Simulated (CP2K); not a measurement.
# Inner-shell spectrum of 2-methylpyrrole

Aim: the absorption lines of gas-phase 2-methylpyrrole (C K edge), atom by atom, and how they depend on functional, basis and the core-level correction.

Method: linear-response TDDFT with core-valence separation, all-electron GAPW, in CP2K 2026.2.

## Step 1: The starting structure

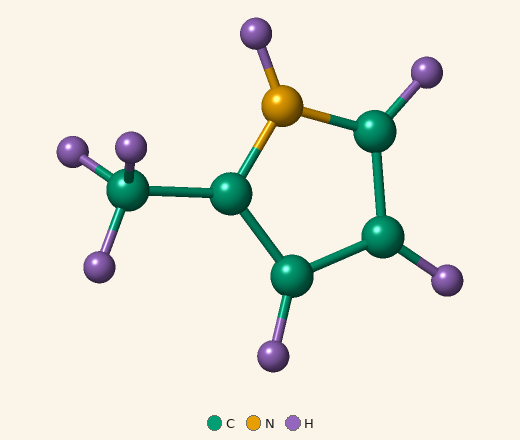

The cell as given, tilted (carbon teal, nitrogen orange, hydrogen purple).

Bond lengths: C1–C2 1.483 Å, C2–C3 1.381 Å, C3–C4 1.415 Å, C4–C5 1.376 Å, C2–N6 1.374 Å, C5–N6 1.370 Å, C1–H7 1.095 Å, C1–H8 1.095 Å, C1–H9 1.095 Å, C3–H10 1.083 Å, C4–H11 1.082 Å, C5–H12 1.082 Å, N6–H13 1.012 Å. Angles: C1–C2–C3 130.9°, C1–C2–N6 121.7°, C3–C2–N6 107.4°, C2–C1–H7 110.6°, C2–C1–H8 111.0°, C2–C1–H9 110.6°, H7–C1–H8 108.0°, H7–C1–H9 108.5°, H8–C1–H9 108.0°, C2–C3–C4 107.7°, C2–C3–H10 125.8°, C4–C3–H10 126.6°, C3–C4–C5 107.3°, C3–C4–H11 126.9°.

## Step 2: Geometry

The start structure is a rough guess, built from the bonding pattern.

Contents of run.inp:

```
&GLOBAL
  PROJECT mol
  RUN_TYPE GEO_OPT
  PRINT_LEVEL LOW
  PREFERRED_DIAG_LIBRARY SCALAPACK
&END GLOBAL
&MOTION
  &GEO_OPT
    OPTIMIZER BFGS
    MAX_ITER 60
    MAX_FORCE 6.0E-4
    MAX_DR 6.0E-3
    RMS_DR 3.0E-3
  &END GEO_OPT
&END MOTION
&FORCE_EVAL
  &DFT
    BASIS_SET_FILE_NAME BASIS_MOLOPT_UZH
    POTENTIAL_FILE_NAME POTENTIAL_UZH
    CHARGE 0
    &MGRID
      CUTOFF 320
      REL_CUTOFF 40
    &END MGRID
    &SCF
      EPS_SCF 1.0E-6
      MAX_SCF 60
    &END SCF
    &XC
      &XC_FUNCTIONAL PBE
      &END XC_FUNCTIONAL
    &END XC
  &END DFT
  &SUBSYS
    &CELL
      ABC 12 12 12
      PERIODIC XYZ
    &END CELL
    &TOPOLOGY
      &CENTER_COORDINATES
      &END CENTER_COORDINATES
    &END TOPOLOGY
    &COORD
      C     1.639600   -0.490400    0.881100
      C     0.401000   -0.141300    0.143600
      C     0.038200   -0.364200   -1.169600
      C    -1.257100    0.174800   -1.354300
      C    -1.651800    0.712500   -0.150800
      N    -0.640500    0.516700    0.752600
      H     2.126500    0.412100    1.264100
      H     2.350800   -1.009300    0.230400
      H     1.411600   -1.147500    1.726400
      H     0.642400   -0.862800   -1.916900
      H    -1.838400    0.170700   -2.267100
      H    -2.563400    1.216700    0.140200
      H    -0.658900    0.812000    1.720200
    &END COORD
    &KIND C
      BASIS_SET TZV2P-MOLOPT-PBE-GTH-q4
      POTENTIAL GTH-PBE-q4
    &END KIND
    &KIND N
      BASIS_SET TZV2P-MOLOPT-PBE-GTH-q5
      POTENTIAL GTH-PBE-q5
    &END KIND
    &KIND H
      BASIS_SET TZV2P-MOLOPT-PBE-GTH-q1
      POTENTIAL GTH-PBE-q1
    &END KIND
  &END SUBSYS
&END FORCE_EVAL
```

Started as:

```sh
$ OMP_NUM_THREADS=2 cp2k.psmp -i run.inp -o run.out
```

Numbers of over 12 decimals in the logs are rounded to 6 here.

Log:

```text
 [... set-up and first SCF ...]
    16 DIIS/Diag.  0.43E-06    1.0     0.00000069       -42.5415557938 -4.26E-13
  *** SCF run converged in    16 steps ***
  Electronic density on regular grids:        -32.0000000001       -0.0000000001
  Core density on regular grids:               31.9999999977       -0.0000000023
  Total charge density on r-space grids:       -0.0000000024
  Total charge density g-space grids:          -0.0000000024
  Overlap energy of the core charge distribution:               3.03047e-06
[...]
Total charge density on r-space grids:       -0.0000000023
  Total charge density g-space grids:          -0.0000000023
  Overlap energy of the core charge distribution:               2.70327e-06
  Self energy of the core charge distribution:               -101.350217
  Core Hamiltonian energy:                                     31.747127
  Hartree energy:                                              40.824333
  Exchange-correlation energy:                                -13.763770
  Total energy:                                               -42.542524
 ENERGY| Total FORCE_EVAL ( QS ) energy [hartree]            -42.542524
```

Elapsed: 3.1 min, on 2 threads of Arm Neoverse V2, shared host; peak memory 1 GiB.

The optimisation converged. Bond lengths (Å): C1–C2 1.494, C2–C3 1.387, C2–N6 1.382, C3–C4 1.427, C4–C5 1.382, C5–N6 1.383, C–H 1.084 to 1.101, N–H 1.013.

## Step 3: C K edge, PBEh(45%), aug-cc-pVDZ

One atom of each bonding pattern is excited: C1 (bonded to C and 3 H), C2 (bonded to 2 C and N), C3 (bonded to 2 C and H), C4 (bonded to 2 C and H) and C5 (bonded to C, N and H).

Contents of run.inp:

```
&GLOBAL
  PROJECT mol
  RUN_TYPE ENERGY
  PRINT_LEVEL LOW
  PREFERRED_DIAG_LIBRARY SCALAPACK
&END GLOBAL
&FORCE_EVAL
  &DFT
    BASIS_SET_FILE_NAME EMSL_BASIS_SETS
    POTENTIAL_FILE_NAME POTENTIAL
    AUTO_BASIS RI_XAS MEDIUM
    CHARGE 0
    &MGRID
      CUTOFF 300
      REL_CUTOFF 50
      NGRIDS 5
    &END MGRID
    &QS
      METHOD GAPW
    &END QS
    &POISSON
      PERIODIC NONE
      PSOLVER WAVELET
    &END POISSON
    &SCF
      SCF_GUESS ATOMIC
      EPS_SCF 1.0E-07
      MAX_SCF 60
    &END SCF
    &XC
      &XC_FUNCTIONAL
        &HYB_GGA_XC_PBEH
          _BETA 0.45
        &END HYB_GGA_XC_PBEH
      &END XC_FUNCTIONAL
      &HF
        FRACTION 0.45
        &MEMORY
          MAX_MEMORY 4800
        &END MEMORY
      &END HF
    &END XC
    &XAS_TDP
      &DONOR_STATES
        DEFINE_EXCITED BY_INDEX
        ATOM_LIST 1 2 3 4 5
        STATE_TYPES 1s 1s 1s 1s 1s
        N_SEARCH 6
        LOCALIZE
      &END DONOR_STATES
      TAMM_DANCOFF T
      N_EXCITED 30
      GRID C 150 200
      &KERNEL
        RI_REGION 3
        &XC_FUNCTIONAL
          &HYB_GGA_XC_PBEH
            _BETA 0.45
          &END HYB_GGA_XC_PBEH
        &END XC_FUNCTIONAL
        &EXACT_EXCHANGE
          FRACTION 0.45
        &END EXACT_EXCHANGE
      &END KERNEL
    &END XAS_TDP
    &LOCALIZE
    &END LOCALIZE
  &END DFT
  &SUBSYS
    &CELL
      ABC 13 13 13
      PERIODIC NONE
    &END CELL
    &TOPOLOGY
      &CENTER_COORDINATES
      &END CENTER_COORDINATES
    &END TOPOLOGY
    &COORD
      C     1.651343   -0.481259    0.895840
      C     0.405330   -0.137476    0.147331
      C     0.040272   -0.363052   -1.171511
      C    -1.269558    0.169738   -1.366131
      C    -1.678539    0.710357   -0.161777
      N    -0.654493    0.516427    0.746558
      H     2.163678    0.412102    1.286147
      H     2.352001   -0.998689    0.229907
      H     1.453316   -1.148097    1.749844
      H     0.655884   -0.863988   -1.911644
      H    -1.847368    0.161019   -2.284156
      H    -2.595913    1.210894    0.124824
      H    -0.675951    0.812023    1.714767
    &END COORD
    &KIND C
      BASIS_SET aug-cc-pVDZ
      POTENTIAL ALL
    &END KIND
    &KIND N
      BASIS_SET aug-cc-pVDZ
      POTENTIAL ALL
    &END KIND
    &KIND H
      BASIS_SET aug-cc-pVDZ
      POTENTIAL ALL
    &END KIND
  &END SUBSYS
&END FORCE_EVAL
```

Log:

```text
[banner, memory and clock lines left out]
 [... set-up lines ...]
 [... banner ...]
 TOTAL NUMBERS AND MAXIMUM NUMBERS
  Total number of            - Atomic kinds:                                   3
                             - Atoms:                                         13
                             - Shell sets:                                    83
                             - Shells:                                        89
                             - Primitive Cartesian functions:                151
                             - Cartesian basis functions:                    213
                             - Spherical basis functions:                    201
  Maximum angular momentum of the orbital basis functions:                     2
 SCF PARAMETERS         Density guess:                                    ATOMIC
                        max_scf:                                              60
                        max_scf_history:                                       0
                        max_diis:                                              4
                        eps_scf:                                        1.00E-07
                        eps_scf_history:                                0.00E+00
                        eps_diis:                                       1.00E-01
                        eps_eigval:                                     1.00E-05
                        level_shift [a.u.]:                             0.000000
                        Mixing method:                           DIRECT_P_MIXING
                        No outer SCF
 Extrapolation method: initial_guess
 Number of electrons:                                                         44
 Number of occupied orbitals:                                                 22
 Number of molecular orbitals:                                                22
 Number of orbital functions:                                                201
 Number of independent orbital functions:                                    201
 SCF WAVEFUNCTION OPTIMIZATION
  Step     Update method      Time    Convergence         Total energy    Change
     1 P_Mix/Diag. 0.40E+00   17.1     1.60450243      -251.2220163656 -2.51E+02
     2 P_Mix/Diag. 0.40E+00    3.7     0.93554623      -250.1918420573  1.03E+00
     3 P_Mix/Diag. 0.40E+00    3.3     0.57109690      -249.7233321904  4.69E-01
     4 P_Mix/Diag. 0.40E+00    3.3     0.34902161      -249.5001261639  2.23E-01
     5 P_Mix/Diag. 0.40E+00    3.3     0.21279811      -249.3876990188  1.12E-01
     6 P_Mix/Diag. 0.40E+00    3.3     0.12920336      -249.3281928725  5.95E-02
     7 P_Mix/Diag. 0.40E+00    3.3     0.07807307      -249.2954360890  3.28E-02
     8 DIIS/Diag.  0.17E-02    3.3     0.04630822      -249.2768787172  1.86E-02
     9 DIIS/Diag.  0.96E-04    3.3     0.00022935      -249.2506912412  2.62E-02
    10 DIIS/Diag.  0.50E-04    3.3     0.00029307      -249.2506913081 -6.69E-08
    11 DIIS/Diag.  0.53E-04    3.2     0.00014703      -249.2506913211 -1.30E-08
    12 DIIS/Diag.  0.49E-05    3.3     0.00001525      -249.2506913266 -5.46E-09
    13 DIIS/Diag.  0.30E-05    3.3     0.00000242      -249.2506913267 -9.73E-11
    14 DIIS/Diag.  0.11E-05    3.4     0.00000153      -249.2506913267 -1.85E-11
    15 DIIS/Diag.  0.10E-05    3.4     0.00000045      -249.2506913267 -2.05E-12
    16 DIIS/Diag.  0.11E-06    3.3     0.00000013      -249.2506913267 -5.68E-13
    17 DIIS/Diag.  0.48E-07    3.3     0.00000007      -249.2506913267 -8.53E-14
  *** SCF run converged in    17 steps ***
  Electronic density on regular grids:        -32.7756090414       11.2243909586
  Core density on regular grids:               44.0000000000       -0.0000000000
  Hard and soft densities (Lebedev):         -245.8261753848     -234.6017840809
  Total Rho_soft + Rho1_hard - Rho1_soft      -44.0000003452
  Total charge density (r-space):              -0.0000003452
  Total Rho_soft + Rho0_soft (g-space):        -0.0000004124
  Overlap energy of the core charge distribution:               9.4121e-06
  Self energy of the core charge distribution:               -203.236628
  Core Hamiltonian energy:                                    -40.600116
  Hartree energy:                                              79.842425
  Exchange-correlation energy:                                 -8.424295
  Hartree-Fock Exchange energy:                               -15.749516
  GAPW| Exc from hard and soft atomic rho1:                   -12.208289
  GAPW| local Eh = 1 center integrals:                        -48.874282
  Total energy:                                              -249.250691
  !===========================================================================!
  !                              XAS TDP                                      !
  !    Starting TDDFPT driven X-rays absorption spectroscopy calculations     !
  !===========================================================================!
  # Create and initialize the XAS_TDP environment
 LOCALIZE| The spread relative to a set of orbitals is computed
 LOCALIZE| Orbitals to be localized: Those with index between          1 and        6
 LOCALIZE| Spread defined by the Berry phase operator
 LOCALIZE| Optimal unitary transformation generated by Jacobi algorithm
[...]
[... set-up lines ...]
  XAS_TDP| Exact Exchange Kernel: Yes
  EXACT_EXCHANGE| Scale: 0.450
  EXACT_EXCHANGE| Potential : Coulomb
  EXACT_EXCHANGE| EPS_SCREENING: 1.0E-08
  XAS_TDP| Overlap matrix occupation:  1.00
  # Localizing core orbitals for better identification
    Spread Functional     sum_in -w_i ln(|z_in|^2)    sum_in w_i(1-|z_in|^2)
                          sum_in w_i(1-|z_in|^2)/n
    Initial Spread (Berry) :                 0.7374058272        0.7361061478
                                             0.1226843580
    Localization by iterative Jacobi rotation
    Localization  for spin   1 converged in      2 iterations
    Spread Functional     sum_in -w_i ln(|z_in|^2)    sum_in w_i(1-|z_in|^2)
                          sum_in w_i(1-|z_in|^2)/n
    Total Spread (Berry) :                   0.5631202695        0.5625375814
                                             0.0937562636
  # Diagonalize localized MOs wrt the KS matrix in the subspace of each excited
    atom for better donor state identification.
  # Assign the relevant subset of the    6  lowest energy MOs to excited atoms
                    Associated    Associated        Distance to   MO spread (Ang^2)
  Spin  MO index    atom index     atom kind    MO center (Ang)   -w_i ln(|z_ij|^2)
     1         2             2             C          9.397E-05           2.756E-02
     1         3             5             C          1.013E-04           2.757E-02
     1         4             1             C          1.281E-05           2.757E-02
     1         5             4             C          1.601E-05           2.757E-02
     1         6             3             C          1.636E-05           2.757E-02
  # Integrating the xc kernel on the atomic grids ...
      Excited atom, natoms in RI_REGION:
                 1                    8
                 2                   11
                 3                    9
                 4                    8
                 5                    8
  # Computing the RI 3-center Coulomb integrals ...
  # Computing the RI 3-center Exchange integrals for batch    1(/   3) of 2 atoms of kind: C
  # Start of calculations for donor state of type 1s for atom   3 of kind C
    The following localized MO(s) have been associated with the donor state(s)
    based on the overlap with the components of a minimal STO basis:
                                             Spin   MO index     overlap(sum)
                                                1          6          0.97784
    The next best overlap for spin 1 is 0.00000 for MO with index    1
    Mulliken population analysis retricted to the associated MO(s) yields:
                                                  Spin  MO index     charge
                                                     1         6      0.976
    Calculations done:
    First singlet XAS excitation energy (eV):                282.328374
  # Start of calculations for donor state of type 1s for atom   4 of kind C
    The following localized MO(s) have been associated with the donor state(s)
    based on the overlap with the components of a minimal STO basis:
                                             Spin   MO index     overlap(sum)
                                                1          5          0.98078
    The next best overlap for spin 1 is 0.00000 for MO with index    1
    Mulliken population analysis retricted to the associated MO(s) yields:
                                                  Spin  MO index     charge
                                                     1         5      0.979
    Calculations done:
    First singlet XAS excitation energy (eV):                282.205254
  # Computing the RI 3-center Exchange integrals for batch    2(/   3) of 1 atoms of kind: C
  # Start of calculations for donor state of type 1s for atom   5 of kind C
    The following localized MO(s) have been associated with the donor state(s)
    based on the overlap with the components of a minimal STO basis:
                                             Spin   MO index     overlap(sum)
                                                1          3          0.98571
    The next best overlap for spin 1 is 0.00000 for MO with index    1
    Mulliken population analysis retricted to the associated MO(s) yields:
                                                  Spin  MO index     charge
                                                     1         3      0.985
    Calculations done:
    First singlet XAS excitation energy (eV):                282.666561
  # Computing the RI 3-center Exchange integrals for batch    3(/   3) of 2 atoms of kind: C
  # Start of calculations for donor state of type 1s for atom   1 of kind C
    The following localized MO(s) have been associated with the donor state(s)
    based on the overlap with the components of a minimal STO basis:
                                             Spin   MO index     overlap(sum)
                                                1          4          0.98948
    The next best overlap for spin 1 is 0.00000 for MO with index    1
    Mulliken population analysis retricted to the associated MO(s) yields:
                                                  Spin  MO index     charge
                                                     1         4      0.989
    Calculations done:
    First singlet XAS excitation energy (eV):                283.824501
  # Start of calculations for donor state of type 1s for atom   2 of kind C
    The following localized MO(s) have been associated with the donor state(s)
    based on the overlap with the components of a minimal STO basis:
                                             Spin   MO index     overlap(sum)
                                                1          2          0.98702
    The next best overlap for spin 1 is 0.00000 for MO with index    1
    Mulliken population analysis retricted to the associated MO(s) yields:
                                                  Spin  MO index     charge
                                                     1         2      0.986
    Calculations done:
    First singlet XAS excitation energy (eV):                282.841897
  !===========================================================================!
  !     End of TDDFPT driven X-rays absorption spectroscopy calculations      !
  !===========================================================================!
 ENERGY| Total FORCE_EVAL ( QS ) energy [hartree]           -249.250691
```

The job ended after 95 s (2 threads; peak memory 2.1 GiB; 2.8 min of CPU time).

201 basis functions. The leading line of an atom is its first one with 35 % of the strongest within 2.5 eV of its lowest line over the strength cut. The first lines with a strength over 0.0015, states within 0.01 eV together:

| atom | energy (eV) | states | strength, one atom |
| --- | --- | --- | --- |
| C1 (bonded to C and 3 H) | 283.82 | 1 | 0.0049 |
|  | 284.26 | 1 | 0.0139 |
|  | 284.64 | 1 | 0.0183 |
|  | 284.99 | 1 | 0.0037 |
|  | 285.30 | 1 | 0.0048 |
|  | 285.52 | 1 | 0.0029 |
|  | 286.30 | 1 | 0.0054 |
| C2 (bonded to 2 C and N) | 282.84 | 1 | 0.0542 |
|  | 285.54 | 1 | 0.0023 |
|  | 286.18 | 1 | 0.0033 |
|  | 286.29 | 1 | 0.0020 |
|  | 287.04 | 1 | 0.0039 |
|  | 287.25 | 1 | 0.0034 |
|  | 287.78 | 1 | 0.0088 |
| C3 (bonded to 2 C and H) | 282.33 | 1 | 0.0471 |
|  | 283.67 | 1 | 0.0056 |
|  | 284.11 | 1 | 0.0046 |
|  | 284.21 | 1 | 0.0047 |
|  | 284.85 | 1 | 0.0022 |
|  | 284.90 | 1 | 0.0020 |
|  | 285.70 | 1 | 0.0017 |
| C4 (bonded to 2 C and H) | 282.20 | 1 | 0.0489 |
|  | 283.75 | 1 | 0.0065 |
|  | 284.25 | 1 | 0.0026 |
|  | 284.31 | 1 | 0.0041 |
|  | 285.37 | 1 | 0.0029 |
|  | 285.73 | 1 | 0.0022 |
|  | 286.34 | 1 | 0.0078 |
| C5 (bonded to C, N and H) | 282.67 | 1 | 0.0514 |
|  | 284.36 | 1 | 0.0096 |
|  | 285.18 | 1 | 0.0028 |
|  | 286.15 | 2 | 0.0049 |
|  | 286.35 | 1 | 0.0026 |
|  | 286.98 | 1 | 0.0031 |
|  | 287.08 | 1 | 0.0081 |

On this uncorrected scale the thresholds (GW2X ionisation energy less its shift, from the run below) lie at C1 286.0, C2 286.6, C3 285.2, C4 285.3 and C5 286.3 eV; lines above them are discretised continuum.

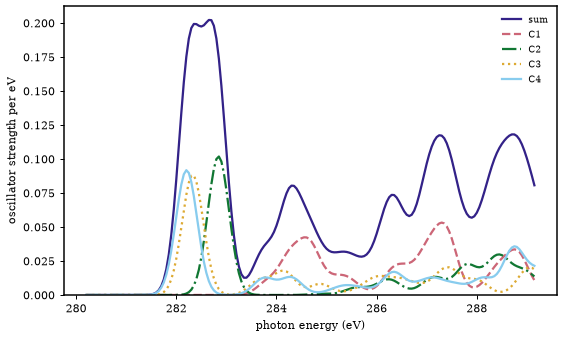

The C K spectrum of all atoms, Gaussian full width 0.5 eV.

[end of part 1 of 2]

[Banner, clock and machine lines of the logs are left out without a mark of their own.]

[Logs are printed without paths, hosts, clocks, repeated set-up lines and the standing remarks that a program may print on its own settings, such as how far it seeks lower states.]

[Hosts, paths, dates, database ids (printed as entryN), source tags and the programs' standing remarks are cut or masked in the printed files.]
